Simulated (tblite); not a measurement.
**Run report: C$_{6}$H$_{9}$NOSi, geometry relaxation (part 1 of 2)**

C$_{6}$H$_{9}$NOSi, computed with GFN2-xTB geometry optimisation, gas phase (tblite 0.8.0).

It belongs to a series of runs on one base structure; here: H on C replaced by CN.

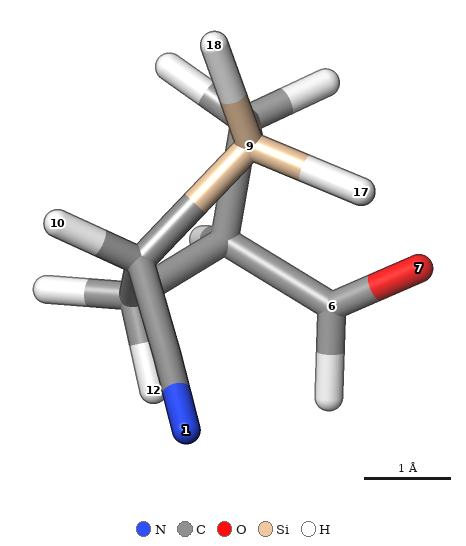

Fig. 1: The input geometry (stick view, seen at an oblique angle; atoms are numbered from 1 in the order of the input). Bond lengths as drawn: C–C 1.44 to 1.50 Å, C–H 1.09 to 1.12 Å, C–N 1.16 Å, C–O 1.19 Å, C–Si 1.87 Å and H–Si 1.46 Å.

**Key numbers**

| quantity | value |
| --- | --- |
| outcome | converged |
| total energy | −710.1259 eV |
| hardware | 1 CPU thread, shared host |
| wall time | 1.2 s |
| peak memory | 0.18 GiB |

**Input**
```
{"job": {"kind": "relax", "xc": "GFN2-xTB", "basis": "xTB"}, "charge": 0, "multiplicity": 1}
N      2.895000     1.283600     1.370900
C      2.176100     0.532000     0.853400
C      1.317900    -0.428600     0.206700
C      0.697300     0.091700    -1.060500
C     -0.781400     0.199600    -0.936200
C     -1.085000     1.455800    -0.200300
O     -1.684100     1.529500     0.825800
C     -1.355100    -0.936700    -0.163800
Si    -0.144800    -0.927700     1.257700
H      1.916800    -1.337100    -0.000400
H      1.030000    -0.415600    -1.976200
H      1.066100     1.144300    -1.157100
H     -1.288700     0.226700    -1.929300
H     -0.704900     2.377000    -0.642900
H     -1.221500    -1.882500    -0.712100
H     -2.400900    -0.777800     0.171900
H     -0.460200     0.122600     2.222200
H      0.018700    -2.250700     1.858500
```

The first line tells a small driver script what to run in tblite; the rest is the geometry in Å.

Launched with:
```bash
OMP_NUM_THREADS=1 python <driver script> task.json out
```

**Log**
```
step      E/eV     max force
  0    -709.52611    2.473
  1    -709.64814    6.035
  2    -709.70003    3.388
  3    -709.82662    0.900
  4    -709.85890    0.738
  5    -709.89681    1.249
  6    -709.91994    0.370
  7    -709.92981    0.308
  8    -709.94104    0.412
  9    -709.95066    0.433
 10    -709.96239    0.260
 11    -709.97321    0.241
 12    -709.98037    0.194
 13    -709.98401    0.140
 14    -709.98676    0.139
 15    -709.98962    0.123
 16    -709.99253    0.135
 17    -709.99525    0.131
 18    -709.99760    0.131
 19    -709.99955    0.125
 20    -710.00117    0.100
 21    -710.00269    0.100
 22    -710.00442    0.093
 23    -710.00636    0.114
 24    -710.00805    0.102
 25    -710.00932    0.086
 26    -710.01050    0.106
 27    -710.01198    0.099
 28    -710.01379    0.120
 29    -710.01555    0.127
 30    -710.01696    0.136
 31    -710.01839    0.123
 32    -710.02044    0.127
 33    -710.02338    0.176
 34    -710.02704    0.165
 35    -710.03104    0.142
 36    -710.03543    0.158
 37    -710.04068    0.203
 38    -710.04632    0.230
 39    -710.05029    0.333
 40    -710.04853    0.781
 41    -710.05627    0.169
 42    -710.05859    0.137
 43    -710.06732    0.169
 44    -710.07006    0.159
 45    -710.07434    0.170
 46    -710.07663    0.148
 47    -710.08057    0.225
 48    -710.08443    0.161
 49    -710.08895    0.206
 50    -710.09121    0.182
 51    -710.09378    0.134
 52    -710.09577    0.119
 53    -710.09784    0.117
 54    -710.09982    0.183
 55    -710.10192    0.122
 56    -710.10405    0.190
 57    -710.10600    0.114
 58    -710.10790    0.146
 59    -710.10972    0.151
 60    -710.11167    0.148
 61    -710.11387    0.099
 62    -710.11581    0.121
 63    -710.11746    0.125
 64    -710.11899    0.114
 65    -710.12052    0.081
 66    -710.12175    0.063
 67    -710.12245    0.075
 68    -710.12278    0.044
 69    -710.12301    0.039
 70    -710.12330    0.041
 71    -710.12361    0.069
 72    -710.12389    0.067
 73    -710.12412    0.039
 74    -710.12435    0.042
 75    -710.12464    0.075
 76    -710.12494    0.081
 77    -710.12514    0.051
 78    -710.12524    0.021
 79    -710.12532    0.026
 80    -710.12541    0.042
 81    -710.12548    0.040
 82    -710.12553    0.024
 83    -710.12556    0.012
 84    -710.12560    0.027
 85    -710.12564    0.034
 86    -710.12568    0.025
 87    -710.12570    0.015
 88    -710.12572    0.010
 89    -710.12574    0.019
 90    -710.12578    0.023
 91    -710.12582    0.024
 92    -710.12584    0.019
 93    -710.12587    0.012
 94    -710.12588    0.015
 95    -710.12590    0.012
 96    -710.12591    0.011
 97    -710.12592    0.007
```

**Trajectory as extended XYZ (Å, eV, eV/Å), 27 of the 98 frames kept, from step=0 to step=97**
```
18
Properties=species:S:1:pos:R:3:forces:R:3 step=0 energy=-709.52611
N     2.8950    1.2836    1.3709   -1.4090  -1.3060  -0.9460
C     2.1761    0.5320    0.8534    1.1890   0.8400   0.6320
C     1.3179   -0.4286    0.2067    1.3320  -0.6190   0.2280
C     0.6973    0.0917   -1.0605    1.3460   1.7500  -1.1140
C    -0.7814    0.1996   -0.9362   -1.7080   0.0800  -1.3060
C    -1.0850    1.4558   -0.2003   -0.1620   0.6140  -0.3090
O    -1.6841    1.5295    0.8258   -0.5110  -0.0610   0.6960
C    -1.3551   -0.9367   -0.1638   -0.3700  -1.2130   0.6470
Si   -0.1448   -0.9277    1.2577   -0.6850  -0.4430   2.0150
H     1.9168   -1.3371   -0.0004    0.0290   0.4060   0.0980
H     1.0300   -0.4156   -1.9762   -0.1500  -0.1900   0.3430
H     1.0661    1.1443   -1.1571   -0.0020  -0.4500  -0.3670
H    -1.2887    0.2267   -1.9293    0.4110   0.4070   0.2240
H    -0.7049    2.3770   -0.6429    0.3000   0.3560  -0.4980
H    -1.2215   -1.8825   -0.7121   -0.5370   0.3160   0.0230
H    -2.4009   -0.7778    0.1719    0.6590  -0.2160  -0.5990
H    -0.4602    0.1226    2.2222    0.1630  -0.2550   0.2100
H     0.0187   -2.2507    1.8585    0.1040  -0.0140   0.0260
18
Properties=species:S:1:pos:R:3:forces:R:3 step=4 energy=-709.85890
N     2.8768    1.2756    1.3622    0.0220   0.1380   0.0580
C     2.1888    0.5184    0.8505   -0.1210  -0.3780  -0.1730
C     1.3360   -0.4395    0.2105    0.0070  -0.1020   0.0740
C     0.7174    0.1313   -1.0771    0.0790   0.2670  -0.0610
C    -0.8141    0.2031   -0.9530   -0.1050   0.1130  -0.1990
C    -1.1059    1.4763   -0.2098   -0.5040   0.1590   0.5150
O    -1.6969    1.5303    0.8410    0.2500   0.0930  -0.5990
C    -1.3479   -0.9633   -0.1428    0.0780  -0.0590  -0.0130
Si   -0.1612   -0.9414    1.3176    0.0600  -0.0720   0.2860
H     1.9305   -1.3328   -0.0004    0.0810   0.0890  -0.0300
H     1.0265   -0.4267   -1.9665   -0.0910  -0.0460   0.1970
H     1.0801    1.1562   -1.1826    0.1440   0.0480  -0.3040
H    -1.2830    0.2466   -1.9445    0.1090   0.1700   0.0060
H    -0.6939    2.3923   -0.6640   -0.0310   0.0630  -0.1520
H    -1.2491   -1.8825   -0.7164   -0.2500  -0.0420  -0.0220
H    -2.3847   -0.7909    0.1468    0.1050  -0.1630  -0.2110
H    -0.4547    0.1193    2.2482    0.0570  -0.0230   0.4320
H     0.0265   -2.2661    1.8688    0.1110  -0.2540   0.1960
18
Properties=species:S:1:pos:R:3:forces:R:3 step=7 energy=-709.92981
N     2.8612    1.2745    1.3564   -0.0190  -0.0530  -0.0340
C     2.1962    0.4936    0.8457   -0.0510   0.0970   0.0890
C     1.3297   -0.4481    0.2131    0.0140   0.0430  -0.0080
C     0.7189    0.1555   -1.0766    0.0310  -0.0330   0.0570
C    -0.8200    0.2168   -0.9590    0.0900   0.0340   0.0250
C    -1.1314    1.4935   -0.2172    0.1290  -0.0210  -0.0430
O    -1.7046    1.5454    0.8335   -0.0760   0.1560  -0.0940
C    -1.3309   -0.9682   -0.1414   -0.0370   0.0810  -0.1040
Si   -0.1591   -0.9531    1.3550    0.0000  -0.0290  -0.1150
H     1.9448   -1.3278   -0.0064   -0.1120   0.0350  -0.0900
H     1.0166   -0.4360   -1.9458   -0.0830  -0.0170   0.0740
H     1.1033    1.1737   -1.2237    0.0190  -0.1650  -0.0620
H    -1.2749    0.2709   -1.9580    0.0780   0.0370   0.0970
H    -0.6979    2.4014   -0.6850   -0.1900  -0.0060  -0.0460
H    -1.2815   -1.8903   -0.7212    0.0860   0.0360   0.0100
H    -2.3742   -0.8114    0.1195   -0.0200   0.0070   0.0210
H    -0.4464    0.1141    2.3051    0.0920  -0.2520   0.1510
H     0.0413   -2.2982    1.8946    0.0500   0.0510   0.0730
18
Properties=species:S:1:pos:R:3:forces:R:3 step=11 energy=-709.97321
N     2.8578    1.2737    1.3548    0.0470   0.0730   0.0850
C     2.1808    0.4949    0.8599    0.0320   0.0110  -0.0070
C     1.3239   -0.4438    0.2178   -0.0180  -0.0230   0.0450
C     0.7241    0.1562   -1.0665   -0.0350  -0.0590  -0.1130
C    -0.8043    0.2325   -0.9501   -0.1020   0.0150   0.0480
C    -1.1282    1.5084   -0.2270   -0.1880   0.1500   0.0100
O    -1.7302    1.5924    0.8053   -0.0080  -0.0680   0.0790
C    -1.3280   -0.9572   -0.1533   -0.0010  -0.0620   0.1680
Si   -0.1596   -0.9711    1.3514   -0.0030  -0.0370   0.0570
H     1.9271   -1.3184   -0.0344    0.0460  -0.0380   0.0590
H     0.9904   -0.4592   -1.9206    0.0300  -0.1980  -0.1200
H     1.1292    1.1507   -1.2659    0.0440   0.0560   0.0620
H    -1.2488    0.2995   -1.9483   -0.0110   0.0140  -0.0550
H    -0.7460    2.4158   -0.7230    0.0520   0.1040  -0.1550
H    -1.2741   -1.8832   -0.7266    0.1150   0.0630  -0.0690
H    -2.3736   -0.8175    0.1064   -0.0270   0.0970   0.0170
H    -0.4141    0.0335    2.3809    0.0140  -0.1350  -0.0390
H     0.0651   -2.3008    1.9278    0.0140   0.0370  -0.0730
18
Properties=species:S:1:pos:R:3:forces:R:3 step=15 energy=-709.98962
N     2.8578    1.2783    1.3643   -0.0700  -0.0620  -0.0090
C     2.1815    0.4997    0.8649    0.0320   0.0420  -0.0040
C     1.3236   -0.4426    0.2210    0.0350   0.0150  -0.0360
C     0.7222    0.1476   -1.0746    0.0020  -0.0180   0.0550
C    -0.8096    0.2437   -0.9435    0.0360   0.0060  -0.0320
C    -1.1476    1.5301   -0.2349    0.0710  -0.0440  -0.0270
O    -1.7400    1.6059    0.8038    0.0330   0.0620  -0.0430
C    -1.3290   -0.9526   -0.1440    0.0140   0.0940  -0.0500
Si   -0.1560   -0.9824    1.3536    0.0240   0.0050  -0.0170
H     1.9277   -1.3183   -0.0311    0.0500   0.0070   0.0840
H     0.9808   -0.4930   -1.9224   -0.0610   0.0290   0.0700
H     1.1421    1.1402   -1.2725   -0.0180  -0.0820  -0.0170
H    -1.2434    0.3096   -1.9480   -0.0650  -0.0320   0.0000
H    -0.7644    2.4323   -0.7553   -0.0990  -0.0140   0.0290
H    -1.2533   -1.8671   -0.7362    0.0050   0.0730   0.0180
H    -2.3770   -0.8070    0.1064    0.0180  -0.0110   0.0230
H    -0.4021   -0.0136    2.4084   -0.0330   0.0290   0.0260
H     0.0780   -2.3044    1.9286    0.0260  -0.0990  -0.0680
18
Properties=species:S:1:pos:R:3:forces:R:3 step=19 energy=-709.99955
N     2.8496    1.2784    1.3778    0.0310   0.0460   0.0240
C     2.1820    0.5044    0.8624   -0.0650   0.0030   0.0260
C     1.3291   -0.4421    0.2215   -0.0270  -0.0310   0.0680
C     0.7199    0.1366   -1.0725    0.0120   0.0080  -0.0020
C    -0.8093    0.2563   -0.9453   -0.0010  -0.0160   0.0380
C    -1.1523    1.5437   -0.2472    0.0200   0.0370   0.0130
O    -1.7382    1.6287    0.7945    0.0340  -0.0110   0.0150
C    -1.3255   -0.9317   -0.1411    0.0150  -0.0650   0.0680
Si   -0.1466   -0.9915    1.3559   -0.0330  -0.0100   0.0270
H     1.9436   -1.3169   -0.0071    0.0220   0.0040  -0.0240
H     0.9589   -0.5193   -1.9103   -0.0090  -0.0190  -0.0160
H     1.1514    1.1170   -1.2842    0.0330   0.0310  -0.0640
H    -1.2539    0.3104   -1.9476    0.0180  -0.0100   0.0250
H    -0.8007    2.4466   -0.7805   -0.0050   0.0510  -0.0510
H    -1.2363   -1.8372   -0.7415   -0.0490  -0.0400   0.0070
H    -2.3746   -0.7996    0.1114    0.0210   0.0020   0.0140
H    -0.4007   -0.0466    2.4353   -0.0100  -0.0040  -0.0450
H     0.0949   -2.3307    1.9070   -0.0070   0.0260  -0.1220
18
Properties=species:S:1:pos:R:3:forces:R:3 step=22 energy=-710.00442
N     2.8463    1.2813    1.3854   -0.0150   0.0320  -0.0040
C     2.1747    0.5113    0.8682   -0.0160  -0.0230   0.0550
C     1.3294   -0.4448    0.2296    0.0210   0.0580  -0.0460
C     0.7213    0.1319   -1.0696    0.0140   0.0050  -0.0290
C    -0.8073    0.2588   -0.9406    0.0100   0.0320   0.0170
C    -1.1478    1.5530   -0.2516   -0.0610   0.0140  -0.0160
O    -1.7297    1.6391    0.7924    0.0550   0.0080   0.0530
C    -1.3219   -0.9293   -0.1320   -0.0430   0.0130  -0.0760
Si   -0.1473   -0.9963    1.3597    0.0420   0.0100  -0.0430
H     1.9552   -1.3148    0.0025   -0.0300   0.0580  -0.0120
H     0.9463   -0.5323   -1.9051    0.0290  -0.0390   0.0060
H     1.1595    1.1079   -1.2994    0.0060  -0.0340  -0.0010
H    -1.2578    0.3071   -1.9428    0.0590  -0.0080   0.0710
H    -0.8205    2.4596   -0.7981    0.0230  -0.0330  -0.0280
H    -1.2370   -1.8289   -0.7411   -0.0370  -0.0710   0.0240
H    -2.3699   -0.7961    0.1179   -0.0330   0.0100   0.0350
H    -0.4037   -0.0592    2.4391   -0.0220   0.0360   0.0270
H     0.1015   -2.3421    1.8739   -0.0010  -0.0680  -0.0350
18
Properties=species:S:1:pos:R:3:forces:R:3 step=26 energy=-710.01050
N     2.8376    1.2922    1.3956   -0.0260   0.0330   0.0390
C     2.1645    0.5193    0.8850    0.0300   0.0450  -0.0420
C     1.3317   -0.4368    0.2325   -0.0140   0.0070   0.0250
C     0.7243    0.1262   -1.0704   -0.0190  -0.0020   0.0050
C    -0.8031    0.2644   -0.9324   -0.0300  -0.0360  -0.0320
C    -1.1492    1.5644   -0.2568    0.0450  -0.0390   0.0350
O    -1.7057    1.6555    0.8006    0.0430   0.0300   0.0190
C    -1.3244   -0.9252   -0.1300   -0.0010  -0.0060   0.0490
Si   -0.1428   -1.0010    1.3570   -0.0160  -0.0250   0.0080
H     1.9651   -1.3007    0.0110    0.0080   0.0150  -0.0210
H     0.9369   -0.5556   -1.8960    0.0170  -0.0180   0.0300
H     1.1715    1.0917   -1.3192    0.0040   0.0130  -0.0040
H    -1.2524    0.3026   -1.9298   -0.0030   0.0340  -0.1000
H    -0.8418    2.4668   -0.8243   -0.0060  -0.0610   0.0030
H    -1.2480   -1.8309   -0.7346   -0.0370   0.0300   0.0180
H    -2.3699   -0.7889    0.1327   -0.0030   0.0250  -0.0090
H    -0.4117   -0.0697    2.4445    0.0160  -0.0590  -0.0290
H     0.1084   -2.3678    1.8229   -0.0100   0.0140   0.0060
18
Properties=species:S:1:pos:R:3:forces:R:3 step=30 energy=-710.01696
N     2.8178    1.3169    1.4199   -0.0160   0.0240   0.0050
C     2.1587    0.5424    0.8936   -0.0600   0.0300  -0.0140
C     1.3337   -0.4214    0.2399    0.0140  -0.0290   0.0200
C     0.7231    0.1183   -1.0699    0.0010  -0.0060   0.0190
C    -0.8057    0.2637   -0.9330    0.0030   0.0130  -0.0040
C    -1.1404    1.5668   -0.2565   -0.0020   0.0160  -0.0460
O    -1.6605    1.6840    0.8170    0.0870  -0.1040  -0.0090
C    -1.3314   -0.9178   -0.1216   -0.0110   0.0000  -0.0340
Si   -0.1382   -1.0153    1.3520    0.0090  -0.0160  -0.0100
H     1.9771   -1.2761    0.0143    0.0430  -0.0100   0.0190
H     0.9305   -0.5913   -1.8735   -0.0140   0.0180  -0.0010
H     1.1848    1.0709   -1.3438   -0.0630   0.0100  -0.0110
H    -1.2434    0.3088   -1.9392   -0.0140  -0.0030   0.0410
H    -0.8692    2.4554   -0.8574    0.0460   0.0420  -0.0230
H    -1.2724   -1.8258   -0.7216   -0.0370  -0.0130  -0.0330
H    -2.3735   -0.7705    0.1491    0.0030   0.0370   0.0000
H    -0.4147   -0.1050    2.4502    0.0140  -0.0320   0.0400
H     0.1150   -2.3976    1.7689   -0.0040   0.0220   0.0390
18
Properties=species:S:1:pos:R:3:forces:R:3 step=34 energy=-710.02704
N     2.7768    1.3611    1.4520   -0.1080  -0.0140  -0.1130
C     2.1316    0.5901    0.9019   -0.0010  -0.0590   0.1490
C     1.3406   -0.4083    0.2541   -0.0210   0.0850  -0.1400
C     0.7203    0.1054   -1.0638    0.0170  -0.0180  -0.0810
C    -0.8090    0.2590   -0.9401    0.0550  -0.0300  -0.0080
C    -1.1168    1.5672   -0.2689    0.0800  -0.0290   0.0590
O    -1.5541    1.6784    0.8416    0.0600   0.0600  -0.0520
C    -1.3459   -0.9106   -0.1190   -0.0050   0.0150  -0.0240
Si   -0.1338   -1.0368    1.3402   -0.0450   0.0640  -0.0250
H     2.0134   -1.2438    0.0286   -0.0040   0.0730   0.0700
H     0.9216   -0.6279   -1.8452    0.0020  -0.0120  -0.0660
H     1.1729    1.0513   -1.3755    0.0020  -0.0200   0.0390
H    -1.2407    0.3125   -1.9464   -0.0140  -0.0810  -0.0130
H    -0.8822    2.4488   -0.9006   -0.0400   0.0080   0.1010
H    -1.3291   -1.8235   -0.7154   -0.0190   0.0330  -0.0350
H    -2.3771   -0.7281    0.1729    0.0060   0.0000   0.0050
H    -0.4153   -0.1595    2.4617    0.0160  -0.0260   0.0690
H     0.1180   -2.4290    1.7102    0.0200  -0.0500   0.0650
18
Properties=species:S:1:pos:R:3:forces:R:3 step=37 energy=-710.04068
N     2.7123    1.4212    1.4755   -0.0310   0.0850   0.0150
C     2.0875    0.6334    0.9286   -0.0860  -0.0710  -0.0730
C     1.3428   -0.3822    0.2537   -0.1200  -0.0950   0.1330
C     0.7196    0.0871   -1.0704    0.0090  -0.0140  -0.0910
C    -0.8053    0.2505   -0.9530   -0.0660  -0.0010  -0.0180
C    -1.0719    1.5630   -0.2799    0.0030   0.0230   0.0890
O    -1.4139    1.6783    0.8631    0.0590   0.0760  -0.0040
C    -1.3658   -0.8994   -0.1238    0.0340  -0.0370   0.1000
Si   -0.1343   -1.0569    1.3209    0.0020  -0.0570   0.0900
H     2.0540   -1.1914    0.0533   -0.0270   0.0350   0.0350
H     0.9116   -0.6738   -1.8232    0.0600  -0.0450  -0.1540
H     1.1570    1.0257   -1.4099    0.1420   0.0560  -0.0480
H    -1.2369    0.3070   -1.9569   -0.0210  -0.0840  -0.0690
H    -0.9023    2.4421   -0.9354   -0.0140   0.0030   0.1110
H    -1.4021   -1.8144   -0.7175    0.0070   0.0690  -0.0070
H    -2.3811   -0.6744    0.1982    0.0320  -0.0240  -0.0310
H    -0.4056   -0.2438    2.4976    0.0180  -0.0370  -0.0390
H     0.1256   -2.4658    1.6674    0.0000   0.1190  -0.0370
18
Properties=species:S:1:pos:R:3:forces:R:3 step=41 energy=-710.05627
N     2.6430    1.4758    1.4904   -0.0910  -0.0030  -0.0090
C     2.0387    0.6678    0.9485   -0.0890   0.0740  -0.1230
C     1.3316   -0.3700    0.2631   -0.0100  -0.0060  -0.0230
C     0.7220    0.0669   -1.0864    0.0160  -0.0050   0.0350
C    -0.8058    0.2423   -0.9638    0.0180   0.0330   0.0010
C    -1.0281    1.5610   -0.2812   -0.0980   0.0190   0.0110
O    -1.2808    1.6859    0.8839    0.0820  -0.0470   0.0190
C    -1.3776   -0.8912   -0.1162    0.0130   0.0430  -0.0210
Si   -0.1364   -1.0764    1.3137    0.0030  -0.0120  -0.0080
H     2.0873   -1.1426    0.0886   -0.0710  -0.0710  -0.0210
H     0.9105   -0.7142   -1.8274    0.0490   0.0790   0.0240
H     1.1620    1.0041   -1.4427    0.0920  -0.1170  -0.0100
H    -1.2426    0.2819   -1.9690    0.0030   0.0130   0.0570
H    -0.9230    2.4408   -0.9447    0.0400   0.0180   0.0180
H    -1.4619   -1.7953   -0.7189    0.0490  -0.0140   0.0350
H    -2.3786   -0.6321    0.2209   -0.0160  -0.0200  -0.0050
H    -0.4014   -0.3100    2.5172   -0.0090   0.0200   0.0270
H     0.1323   -2.4882    1.6123    0.0190  -0.0050  -0.0060
18
Properties=species:S:1:pos:R:3:forces:R:3 step=45 energy=-710.07434
N     2.5211    1.5495    1.5004   -0.1030   0.0700  -0.0430
C     1.9512    0.7294    0.9401    0.0700  -0.0140   0.0380
C     1.3151   -0.3558    0.2635   -0.0170  -0.0380   0.0220
C     0.7248    0.0420   -1.0983   -0.0090  -0.0030  -0.0290
C    -0.8020    0.2398   -0.9747   -0.0030  -0.0010  -0.0090
C    -0.9807    1.5590   -0.2784    0.1240  -0.0090  -0.1160
O    -1.0908    1.6737    0.9088   -0.0130  -0.0600   0.0830
C    -1.3926   -0.8737   -0.1127    0.0060  -0.0120   0.0340
Si   -0.1422   -1.0959    1.3040    0.0280   0.0090   0.0250
H     2.1026   -1.1019    0.1236   -0.0240  -0.0530  -0.0210
H     0.9230   -0.7454   -1.8264   -0.0690  -0.1050   0.0290
H     1.1950    0.9504   -1.4834   -0.0010   0.0650   0.0260
H    -1.2482    0.2618   -1.9730   -0.0060   0.1240  -0.0040
H    -0.9358    2.4430   -0.9431   -0.0240   0.0120   0.0230
H    -1.5221   -1.7753   -0.7095    0.0760  -0.0360   0.0220
H    -2.3790   -0.5840    0.2432   -0.0170   0.0020  -0.0210
H    -0.3947   -0.3931    2.5502   -0.0150   0.0210  -0.0240
H     0.1466   -2.5170    1.5542   -0.0020   0.0290  -0.0350
```

Hardware used: one thread of Arm Neoverse N1. The machine was shared with other jobs.
